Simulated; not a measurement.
```yaml
crystal:
  periodic: [false, false, false]
  atoms:
    - {symbol: C, position_ang: [-0.320444, 0.337316, -0.311032]}
    - {symbol: B, position_ang: [0.157592, -1.056183, 0.144233]}
    - {symbol: Br, position_ang: [1.616756, -1.419347, 1.288475]}
    - {symbol: H, position_ang: [-0.941954, 0.645828, 0.363927]}
    - {symbol: H, position_ang: [0.484959, 1.075969, -0.369824]}
    - {symbol: H, position_ang: [-0.870287, 0.310411, -1.253561]}
basis:
  gaussian: {orbitals: def2-TZVPP}
magnetization: {spin_polarized: true, initial_magnetization: 1}
hamiltonian: {xc: pbe, dispersion: d4}
```

Geometry: moved along internal coordinates away from the minimum.

Work out the structure from the coordinates.

The molecule is CH₃BBr. SMILES: `C[B]Br`. It has no ring. It is an open-shell species. Coordination: 1 C tetrahedral; 1 B bent.

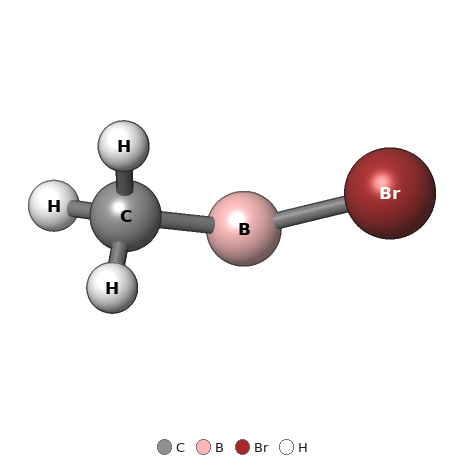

Simulated data, not a measurement (program: the program).

The run behind this (6 atoms in its input) needed 1 s on 4 threads (processor not recorded). The program was a development build.
